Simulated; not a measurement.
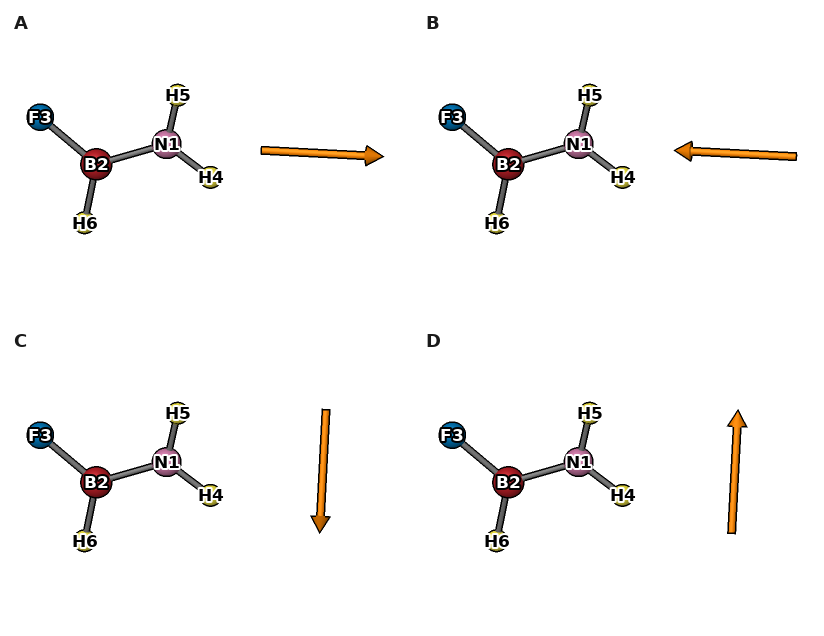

The same molecule four times, each with an arrow. The computed structure is the end point of a PBE0-D4/def2-TZVP optimisation. No frequency run is at hand to confirm it as a minimum. Method: RKS PBE0-D4/def2-TZVP.

> Which arrow points along the dipole moment, from the negative to the positive end?

A. The dipole moment is 2.43 D; it points from the side of F3 to the side of H4 (the outermost atoms at the two ends).

Timing: the PBE0-D4/def2-TZVP relaxation behind this (6 atoms in its input) took 9.5 s (wall time) on 2 threads (processor not recorded). The program was a development build.
